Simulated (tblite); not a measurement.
Geometry relaxation, with input and output: C₅H₈GeNO₂ (charge −1) (part 1 of 3)

System: C₅H₈GeNO₂, charge −1.
Method: GFN2-xTB geometry optimisation, gas phase (tblite 0.8.0).

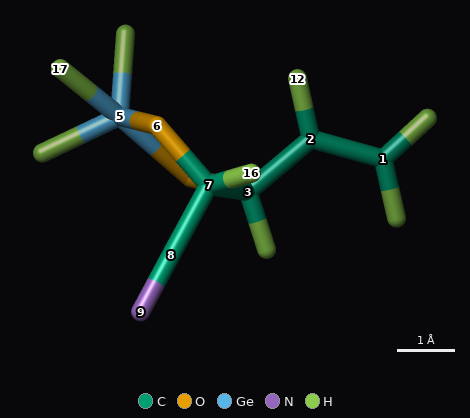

*The input geometry (stick view, seen at a tilt; atoms are numbered from 1 in the order of the input). Sticks mark near contacts.*

The input:
```
{"job": {"kind": "relax", "xc": "GFN2-xTB", "basis": "xTB"}, "charge": -1, "multiplicity": 1}
C      2.644400    -0.418100    -0.719200
C      1.526300     0.080700    -0.144200
C      0.165800    -0.110300    -0.656200
O     -0.461200     1.156500    -0.962900
Ge    -1.432800     1.698800     0.470000
O     -1.255700     0.109400     1.290300
C     -0.761000    -0.825000     0.369800
C     -1.863000    -1.510700    -0.295800
N     -2.741900    -2.056400    -0.840100
H      2.557100    -0.971600    -1.649000
H      3.616400    -0.272600    -0.293100
H      1.613600     0.626500     0.817700
H      0.169000    -0.686500    -1.575600
H     -2.856800     2.003000     0.010600
H     -0.755800     2.802600     1.301700
H     -0.180900    -1.590000     0.942500
H     -2.318000     1.928300     1.768400
```

The first line tells a small driver script what to run in tblite; the rest is the geometry in Å.

Run on 1 CPU thread, shared host.

Launched with:
```bash
OMP_NUM_THREADS=1 python <driver script> task.json out
```

What the program printed:
```
step      E/eV     max force
  0    -758.65300    3.500
  1    -759.02751    7.514
  2    -759.31884    3.986
  3    -759.75042    2.180
  4    -760.03784    0.941
  5    -760.21112    1.146
  6    -760.26555    0.548
  7    -760.28925    0.402
  8    -760.31889    0.392
  9    -760.33707    0.314
 10    -760.34913    0.325
 11    -760.35848    0.288
 12    -760.36762    0.234
 13    -760.37362    0.188
 14    -760.37723    0.166
 15    -760.38030    0.185
 16    -760.38333    0.184
 17    -760.38624    0.179
 18    -760.38878    0.155
 19    -760.39070    0.125
 20    -760.39200    0.134
 21    -760.39307    0.105
 22    -760.39440    0.093
 23    -760.39626    0.129
 24    -760.39865    0.199
 25    -760.40137    0.210
 26    -760.40422    0.143
 27    -760.40689    0.101
 28    -760.40906    0.095
 29    -760.41055    0.094
 30    -760.41168    0.092
 31    -760.41294    0.089
 32    -760.41448    0.118
 33    -760.41600    0.119
 34    -760.41729    0.093
 35    -760.41850    0.087
 36    -760.41995    0.101
 37    -760.42153    0.100
 38    -760.42276    0.070
 39    -760.42342    0.057
 40    -760.42379    0.151
 41    -760.42425    0.051
 42    -760.42471    0.087
 43    -760.42514    0.080
 44    -760.42549    0.049
 45    -760.42612    0.055
 46    -760.42690    0.080
 47    -760.42780    0.099
 48    -760.42860    0.097
 49    -760.42937    0.074
 50    -760.43025    0.071
 51    -760.43128    0.104
 52    -760.43250    0.146
 53    -760.43407    0.163
 54    -760.43615    0.169
 55    -760.43875    0.140
 56    -760.44155    0.131
 57    -760.44403    0.118
 58    -760.44608    0.141
 59    -760.44787    0.130
 60    -760.44801    0.433
 61    -760.45149    0.134
 62    -760.45360    0.198
 63    -760.45614    0.194
 64    -760.45802    0.204
 65    -760.45970    0.106
 66    -760.46103    0.150
 67    -760.46196    0.123
 68    -760.46274    0.074
 69    -760.46358    0.071
 70    -760.46444    0.068
 71    -760.46505    0.100
 72    -760.46567    0.072
 73    -760.46613    0.062
 74    -760.46680    0.049
 75    -760.46711    0.054
 76    -760.46753    0.069
 77    -760.46788    0.088
 78    -760.46839    0.089
 79    -760.46888    0.063
 80    -760.46928    0.039
 81    -760.46954    0.048
 82    -760.46977    0.055
 83    -760.47005    0.047
 84    -760.47023    0.025
 85    -760.47035    0.017
 86    -760.47044    0.022
 87    -760.47051    0.018
 88    -760.47057    0.018
 89    -760.47065    0.021
 90    -760.47074    0.022
 91    -760.47087    0.027
 92    -760.47102    0.025
 93    -760.47116    0.025
 94    -760.47127    0.022
 95    -760.47138    0.025
 96    -760.47151    0.026
 97    -760.47167    0.029
 98    -760.47183    0.036
 99    -760.47197    0.035
100    -760.47212    0.041
101    -760.47226    0.044
102    -760.47242    0.055
103    -760.47258    0.043
104    -760.47279    0.037
105    -760.47308    0.045
106    -760.47347    0.060
107    -760.47389    0.058
108    -760.47423    0.055
109    -760.47448    0.040
110    -760.47469    0.052
111    -760.47497    0.091
112    -760.47533    0.034
113    -760.47565    0.092
114    -760.47599    0.049
115    -760.47633    0.067
116    -760.47654    0.055
117    -760.47687    0.085
118    -760.47715    0.042
119    -760.47745    0.034
120    -760.47758    0.033
121    -760.47776    0.055
122    -760.47787    0.033
123    -760.47798    0.049
124    -760.47811    0.035
125    -760.47827    0.035
126    -760.47847    0.032
127    -760.47860    0.041
128    -760.47874    0.033
129    -760.47885    0.046
130    -760.47899    0.032
131    -760.47911    0.030
132    -760.47926    0.027
133    -760.47933    0.030
134    -760.47939    0.038
135    -760.47943    0.031
136    -760.47948    0.048
137    -760.47959    0.051
138    -760.47976    0.084
139    -760.47999    0.075
140    -760.48019    0.099
141    -760.48032    0.155
142    -760.48055    0.040
143    -760.48067    0.041
144    -760.48083    0.049
145    -760.48094    0.055
146    -760.48105    0.023
147    -760.48117    0.028
148    -760.48128    0.034
149    -760.48136    0.055
150    -760.48143    0.027
151    -760.48149    0.020
152    -760.48144    0.073
153    -760.48153    0.011
154    -760.48154    0.009
```

Trajectory as extended XYZ (Å, eV, eV/Å), 28 of the 155 frames kept, from step=0 to step=154:
```
17
Properties=species:S:1:pos:R:3:forces:R:3 step=0 energy=-758.65300
C     2.6444   -0.4181   -0.7192   -1.8470   0.5100   0.3920
C     1.5263    0.0807   -0.1442    1.9950  -0.4100   0.4900
C     0.1658   -0.1103   -0.6562   -1.5560   1.6550  -0.7980
O    -0.4612    1.1565   -0.9629    1.3800  -1.9790   0.0910
Ge   -1.4328    1.6988    0.4700   -1.9800   1.7780   2.2730
O    -1.2557    0.1094    1.2903    0.5610  -1.1680  -1.2320
C    -0.7610   -0.8250    0.3698   -0.1570  -0.2490   0.9490
C    -1.8630   -1.5107   -0.2958   -1.3210  -0.9500  -1.1000
N    -2.7419   -2.0564   -0.8401    1.9870   1.2350   1.2440
H     2.5571   -0.9716   -1.6490    0.1930   0.1140   0.1950
H     3.6164   -0.2726   -0.2931    0.1380   0.0090  -0.0090
H     1.6136    0.6265    0.8177   -0.1990  -0.2600  -0.7430
H     0.1690   -0.6865   -1.5756    0.1100  -0.3070  -0.4440
H    -2.8568    2.0030    0.0106    0.6310  -0.0300  -1.6960
H    -0.7558    2.8026    1.3017    1.2210   0.1610  -1.3960
H    -0.1809   -1.5900    0.9425   -0.0460   0.0770  -0.3210
H    -2.3180    1.9283    1.7684   -1.1110  -0.1840   2.1060
17
Properties=species:S:1:pos:R:3:forces:R:3 step=6 energy=-760.26555
C     2.6148   -0.4123   -0.7092    0.0560  -0.0930  -0.0200
C     1.5245    0.0418   -0.1214    0.0650   0.1050  -0.0740
C     0.1394   -0.0868   -0.6994   -0.1530   0.3810   0.0580
O    -0.4182    1.1226   -0.9401   -0.0700  -0.0800   0.2930
Ge   -1.6296    1.7845    0.7422    0.2880  -0.3430  -0.3150
O    -1.2645    0.0688    1.2633   -0.1260  -0.2190   0.1850
C    -0.7451   -0.8458    0.3666   -0.1180   0.1370   0.2130
C    -1.8210   -1.5250   -0.3061    0.1000   0.0140   0.0160
N    -2.7076   -2.0336   -0.8250   -0.1040  -0.1230  -0.1330
H     2.5670   -0.9618   -1.6351   -0.0310  -0.0520  -0.0630
H     3.6063   -0.2752   -0.3064    0.0230   0.0550   0.0680
H     1.5935    0.6283    0.7887   -0.1490  -0.0770  -0.0560
H     0.1826   -0.7203   -1.6154   -0.0360   0.1010   0.0510
H    -2.7868    2.0212   -0.2404    0.3990   0.0950  -0.0030
H    -0.5765    2.8590    1.1095   -0.1270  -0.1060  -0.3570
H    -0.1503   -1.6073    0.9124    0.0800   0.1560  -0.1080
H    -2.4632    1.9062    2.0510   -0.0980   0.0480   0.2430
17
Properties=species:S:1:pos:R:3:forces:R:3 step=11 energy=-760.35848
C     2.6159   -0.4230   -0.7110   -0.1860   0.0930   0.0250
C     1.5234    0.0546   -0.1382    0.0280  -0.0490   0.0750
C     0.1243   -0.0616   -0.6814   -0.1070   0.0420   0.0250
O    -0.4474    1.1419   -0.8818    0.0330  -0.0920   0.0820
Ge   -1.6047    1.7402    0.7335   -0.1280   0.0790   0.2130
O    -1.2951    0.0260    1.3021    0.0140  -0.0420  -0.0870
C    -0.7573   -0.8447    0.3826    0.0870  -0.0230   0.0230
C    -1.8160   -1.5332   -0.3112    0.1230  -0.0060   0.0560
N    -2.6955   -2.0445   -0.8405   -0.0500  -0.0870  -0.1140
H     2.5654   -0.9701   -1.6415    0.0240   0.0050   0.0400
H     3.6033   -0.2702   -0.2971   -0.0620  -0.0350  -0.0100
H     1.5685    0.6203    0.7835    0.0520   0.0370   0.0090
H     0.1629   -0.6861   -1.6011   -0.1420   0.0950  -0.0650
H    -2.6971    2.0448   -0.2667    0.0200   0.0610  -0.0310
H    -0.5870    2.8408    1.0137    0.0280   0.0370  -0.0550
H    -0.1219   -1.5847    0.8934    0.0900  -0.1220   0.0440
H    -2.4764    1.9139    2.0966    0.1750   0.0060  -0.2290
17
Properties=species:S:1:pos:R:3:forces:R:3 step=17 energy=-760.38624
C     2.5955   -0.4164   -0.7097    0.0330  -0.0420   0.0110
C     1.5084    0.0526   -0.1263   -0.0540   0.0330  -0.0670
C     0.1074   -0.0546   -0.6710    0.0260  -0.1250   0.0570
O    -0.4606    1.1479   -0.8395   -0.0150   0.0280  -0.0290
Ge   -1.6007    1.7373    0.7399    0.0480   0.1620  -0.0580
O    -1.3046    0.0025    1.3073    0.0060  -0.0700  -0.0110
C    -0.7520   -0.8640    0.3979    0.0130  -0.0740  -0.0840
C    -1.7966   -1.5638   -0.3106   -0.0610  -0.0390  -0.0140
N    -2.6723   -2.0598   -0.8647    0.1520  -0.0080   0.0180
H     2.5577   -0.9705   -1.6354   -0.0570   0.0070   0.0020
H     3.5820   -0.2739   -0.2924   -0.0070   0.0030   0.0150
H     1.5723    0.6291    0.7890   -0.0430  -0.0240  -0.0190
H     0.1174   -0.6493   -1.6139    0.0080   0.0540   0.0760
H    -2.6726    2.0769   -0.2748   -0.0250   0.0430   0.0040
H    -0.5828    2.8561    0.9794   -0.0010   0.0230   0.0130
H    -0.0962   -1.6032    0.8969   -0.0170   0.0480   0.0140
H    -2.4370    1.9173    2.0630   -0.0070  -0.0170   0.0710
17
Properties=species:S:1:pos:R:3:forces:R:3 step=23 energy=-760.39626
C     2.5838   -0.4242   -0.7057    0.0370   0.0030  -0.0250
C     1.4984    0.0547   -0.1302   -0.0660  -0.0080   0.0480
C     0.0988   -0.0582   -0.6617    0.0120   0.0030  -0.0650
O    -0.4714    1.1473   -0.8236   -0.0380   0.0800  -0.0220
Ge   -1.5888    1.7638    0.7316    0.0200  -0.1100   0.0100
O    -1.3139   -0.0129    1.3016   -0.0370   0.0740   0.0250
C    -0.7488   -0.8770    0.4015   -0.0770   0.0000   0.0110
C    -1.7806   -1.5912   -0.3138    0.0030  -0.0560  -0.0560
N    -2.6315   -2.1004   -0.8936    0.1190  -0.0050   0.0500
H     2.5332   -0.9731   -1.6333    0.0200  -0.0210   0.0020
H     3.5684   -0.2766   -0.2858   -0.0050  -0.0340  -0.0280
H     1.5523    0.6268    0.7852    0.0170   0.0380   0.0590
H     0.1020   -0.6307   -1.6100    0.0180  -0.0780  -0.0530
H    -2.6705    2.1204   -0.2761    0.0200   0.0470   0.0480
H    -0.5711    2.8888    0.9698   -0.0200   0.0050   0.0100
H    -0.0822   -1.6049    0.9067   -0.0460   0.0540  -0.0190
H    -2.4129    1.9120    2.0723    0.0240   0.0080   0.0030
17
Properties=species:S:1:pos:R:3:forces:R:3 step=29 energy=-760.41055
C     2.5570   -0.4319   -0.7015   -0.0180  -0.0100   0.0200
C     1.4744    0.0568   -0.1247    0.0530   0.0070  -0.0170
C     0.0804   -0.0530   -0.6702    0.0050   0.0540   0.0070
O    -0.4936    1.1527   -0.8333    0.0150  -0.0240  -0.0330
Ge   -1.5719    1.7829    0.7391   -0.0320   0.0220  -0.0030
O    -1.3507   -0.0059    1.2826   -0.0310   0.0230  -0.0430
C    -0.7659   -0.8703    0.4005    0.0200   0.0270   0.0140
C    -1.7403   -1.6389   -0.3301   -0.0170  -0.0030   0.0030
N    -2.5225   -2.2144   -0.9417   -0.0210  -0.0720  -0.0260
H     2.5017   -0.9887   -1.6253   -0.0240   0.0190   0.0070
H     3.5475   -0.3043   -0.2908   -0.0110   0.0060   0.0380
H     1.5190    0.6291    0.7943    0.0610  -0.0080  -0.0380
H     0.0973   -0.6396   -1.6131   -0.0480   0.0510   0.0040
H    -2.6530    2.2201   -0.2357   -0.0090  -0.0170   0.0070
H    -0.5702    2.9321    0.9662    0.0470  -0.0810   0.0020
H    -0.0855   -1.5690    0.9221    0.0280  -0.0310   0.0310
H    -2.3584    1.9068    2.0966   -0.0190   0.0370   0.0290
17
Properties=species:S:1:pos:R:3:forces:R:3 step=34 energy=-760.41729
C     2.5488   -0.4398   -0.6963    0.0090  -0.0010  -0.0290
C     1.4705    0.0627   -0.1267   -0.0220   0.0080  -0.0180
C     0.0746   -0.0407   -0.6756   -0.0190  -0.0190   0.0070
O    -0.5003    1.1596   -0.8497   -0.0340   0.0250   0.0830
Ge   -1.5761    1.7922    0.7451    0.0060   0.0030   0.0140
O    -1.3790    0.0048    1.2618   -0.0140  -0.0440   0.0170
C    -0.7740   -0.8637    0.3967   -0.0180  -0.0010  -0.0320
C    -1.7269   -1.6625   -0.3368    0.0160  -0.0120  -0.0210
N    -2.4734   -2.2776   -0.9565    0.0500   0.0190   0.0560
H     2.4848   -0.9901   -1.6215    0.0270  -0.0340  -0.0270
H     3.5371   -0.3170   -0.2791    0.0030  -0.0190   0.0060
H     1.5363    0.6337    0.7907   -0.0460   0.0220  -0.0050
H     0.0797   -0.6282   -1.6175    0.0540   0.0030   0.0000
H    -2.6514    2.2512   -0.2193   -0.0400  -0.0140  -0.0160
H    -0.5473    2.9097    0.9659    0.0620  -0.0270   0.0380
H    -0.0894   -1.5532    0.9338   -0.0360   0.0690  -0.0160
H    -2.3485    1.9233    2.1200    0.0030   0.0210  -0.0560
17
Properties=species:S:1:pos:R:3:forces:R:3 step=40 energy=-760.42379
C     2.5344   -0.4483   -0.6984    0.0220  -0.0200  -0.0060
C     1.4605    0.0712   -0.1352   -0.0370   0.0070   0.0050
C     0.0622   -0.0255   -0.6783    0.0030  -0.0060  -0.0160
O    -0.5188    1.1728   -0.8419   -0.0040   0.0470  -0.0370
Ge   -1.5760    1.8059    0.7503    0.0300  -0.0290  -0.0070
O    -1.4237    0.0025    1.2422   -0.0170   0.0500  -0.0090
C    -0.7871   -0.8525    0.3879   -0.0030  -0.0330   0.0340
C    -1.6982   -1.6931   -0.3487    0.1000   0.0780   0.0800
N    -2.4016   -2.3589   -0.9632   -0.0980  -0.0880  -0.0740
H     2.4756   -1.0039   -1.6212   -0.0050  -0.0210  -0.0060
H     3.5193   -0.3418   -0.2686    0.0120   0.0010  -0.0120
H     1.5318    0.6459    0.7789   -0.0330   0.0270   0.0160
H     0.0762   -0.6080   -1.6234   -0.0120   0.0120  -0.0130
H    -2.6595    2.2869   -0.2007    0.0330   0.0030  -0.0070
H    -0.4974    2.8765    0.9849   -0.0080  -0.0040   0.0400
H    -0.0982   -1.5157    0.9455    0.0500  -0.0260   0.0110
H    -2.3343    1.9503    2.1249   -0.0340   0.0010   0.0010
17
Properties=species:S:1:pos:R:3:forces:R:3 step=46 energy=-760.42690
C     2.5250   -0.4560   -0.6971   -0.0220   0.0170   0.0150
C     1.4517    0.0774   -0.1411    0.0360  -0.0120  -0.0200
C     0.0542   -0.0164   -0.6869    0.0330   0.0080  -0.0080
O    -0.5236    1.1842   -0.8494   -0.0050  -0.0480   0.0280
Ge   -1.5693    1.8086    0.7547   -0.0350   0.0130  -0.0010
O    -1.4440    0.0066    1.2275    0.0300  -0.0240   0.0150
C    -0.7884   -0.8504    0.3874    0.0310   0.0380  -0.0180
C    -1.6790   -1.7137   -0.3454    0.0270   0.0520   0.0410
N    -2.3696   -2.3940   -0.9598   -0.0460  -0.0550  -0.0360
H     2.4682   -1.0204   -1.6171   -0.0390   0.0190   0.0500
H     3.5130   -0.3540   -0.2710   -0.0320   0.0130   0.0090
H     1.5113    0.6620    0.7705    0.0330  -0.0270  -0.0550
H     0.0669   -0.5931   -1.6345   -0.0200  -0.0210  -0.0060
H    -2.6416    2.3044   -0.1995    0.0300   0.0350  -0.0170
H    -0.4733    2.8534    1.0213   -0.0070  -0.0100   0.0260
H    -0.0866   -1.4970    0.9532   -0.0040   0.0310  -0.0090
H    -2.3495    1.9629    2.1223   -0.0080  -0.0290  -0.0150
17
Properties=species:S:1:pos:R:3:forces:R:3 step=51 energy=-760.43128
C     2.5140   -0.4639   -0.6934    0.0000  -0.0120  -0.0320
C     1.4427    0.0858   -0.1566   -0.0260   0.0250   0.0080
C     0.0483   -0.0080   -0.7023   -0.0570  -0.0090   0.0330
O    -0.5338    1.1902   -0.8498   -0.0180   0.0340  -0.0410
Ge   -1.5687    1.8097    0.7622    0.0170   0.0140  -0.0070
O    -1.4513    0.0064    1.2171   -0.0040   0.0030   0.0170
C    -0.7812   -0.8437    0.3819   -0.0250  -0.0220   0.0240
C    -1.6575   -1.7336   -0.3372   -0.0380  -0.0380  -0.0510
N    -2.3332   -2.4344   -0.9479    0.0560   0.0550   0.0680
H     2.4396   -1.0428   -1.5991    0.0500  -0.0500  -0.0580
H     3.4998   -0.3598   -0.2670    0.0120  -0.0080   0.0080
H     1.4981    0.6807    0.7445    0.0360   0.0510   0.0340
H     0.0439   -0.5832   -1.6524    0.0360   0.0040   0.0360
H    -2.5948    2.3470   -0.2146   -0.0210   0.0680  -0.0200
H    -0.4524    2.8164    1.0848   -0.0050  -0.0250   0.0030
H    -0.0652   -1.4630    0.9568    0.0100  -0.0440  -0.0130
H    -2.3828    1.9608    2.1083   -0.0240  -0.0450  -0.0080
17
Properties=species:S:1:pos:R:3:forces:R:3 step=57 energy=-760.44403
C     2.4718   -0.4898   -0.7031    0.0210  -0.0110   0.0480
C     1.4188    0.1241   -0.1952    0.0270  -0.0040  -0.0340
C     0.0157    0.0247   -0.7183    0.0730   0.0070  -0.0330
O    -0.5884    1.2127   -0.8672   -0.0330  -0.0370   0.0870
Ge   -1.5717    1.8255    0.7645   -0.0650  -0.0420  -0.0370
O    -1.4828    0.0011    1.2004   -0.0230   0.0200  -0.0530
C    -0.7760   -0.8286    0.3815    0.0320  -0.0050   0.0020
C    -1.5970   -1.7837   -0.3196    0.0500   0.0430   0.0830
N    -2.2173   -2.5537   -0.9028   -0.0530  -0.0290  -0.0420
H     2.4039   -1.1266   -1.5741   -0.0270   0.0630   0.0540
H     3.4511   -0.3903   -0.2582    0.0280  -0.0220  -0.0530
H     1.5062    0.7591    0.6794   -0.0060   0.0000  -0.0690
H     0.0082   -0.5542   -1.6634    0.0170  -0.0100  -0.0270
H    -2.4813    2.5343   -0.2433    0.0380   0.0430   0.1030
H    -0.4027    2.6900    1.2468    0.0160   0.0200  -0.0350
H    -0.0174   -1.3999    0.9540   -0.0380  -0.0520   0.0320
H    -2.4758    1.9196    2.0539   -0.0570   0.0180  -0.0260
17
Properties=species:S:1:pos:R:3:forces:R:3 step=63 energy=-760.45614
C     2.4473   -0.5105   -0.7002   -0.0210   0.0320  -0.0240
C     1.4070    0.1582   -0.2346    0.0970  -0.0490   0.0140
C    -0.0016    0.0407   -0.7337    0.0610  -0.0060   0.0120
O    -0.6374    1.2163   -0.8595    0.0280  -0.0080  -0.0160
Ge   -1.5799    1.8270    0.7615    0.0240   0.0660   0.0190
O    -1.5001   -0.0103    1.1824    0.0130  -0.0900   0.0150
C    -0.7570   -0.8269    0.3876   -0.0370  -0.0520  -0.0150
C    -1.5479   -1.8225   -0.2921   -0.0630  -0.1460  -0.1120
N    -2.1448   -2.6226   -0.8629    0.0700   0.1420   0.0960
H     2.3625   -1.1845   -1.5399   -0.0350   0.0120   0.0240
H     3.4341   -0.4158   -0.2710   -0.0150   0.0180  -0.0080
H     1.5050    0.8333    0.6071    0.0040   0.0200  -0.0440
H    -0.0193   -0.5329   -1.6822   -0.0100   0.0030   0.0170
H    -2.3504    2.7147   -0.2329    0.0200   0.0030   0.0720
H    -0.3918    2.5951    1.3652   -0.0470  -0.0200  -0.0480
H     0.0213   -1.3718    0.9644   -0.0570   0.0520   0.0300
H    -2.5817    1.8769    1.9757   -0.0310   0.0220  -0.0330
17
Properties=species:S:1:pos:R:3:forces:R:3 step=68 energy=-760.46274
C     2.4366   -0.5184   -0.7055   -0.0100  -0.0140  -0.0120
C     1.4084    0.1790   -0.2584   -0.0530   0.0170  -0.0010
C    -0.0057    0.0486   -0.7381   -0.0530  -0.0220   0.0250
O    -0.6608    1.2174   -0.8547    0.0480   0.0400   0.0350
Ge   -1.5836    1.8292    0.7602   -0.0130  -0.0080  -0.0110
O    -1.5138   -0.0350    1.1760   -0.0380   0.0270  -0.0330
C    -0.7460   -0.8324    0.3908    0.0060   0.0140   0.0080
C    -1.5133   -1.8516   -0.2814    0.0470   0.0260   0.0240
N    -2.1121   -2.6620   -0.8312   -0.0420  -0.0420  -0.0440
H     2.3282   -1.2254   -1.5135   -0.0090  -0.0200   0.0010
H     3.4263   -0.4280   -0.2843    0.0050   0.0420  -0.0220
H     1.5132    0.8947    0.5469    0.0350   0.0040  -0.0020
H    -0.0388   -0.5161   -1.6904    0.0260  -0.0360   0.0300
H    -2.2483    2.8396   -0.2004    0.0280  -0.0200   0.0020
H    -0.3987    2.5158    1.4401    0.0020   0.0170   0.0120
H     0.0401   -1.3452    0.9824    0.0180  -0.0180  -0.0080
H    -2.6664    1.8541    1.8965    0.0010  -0.0070  -0.0050
```

The GFN2-xTB geometry optimisation behind this (17 atoms in its input) took 2.3 s on one thread of Arm Neoverse V1. The machine was shared with other jobs.
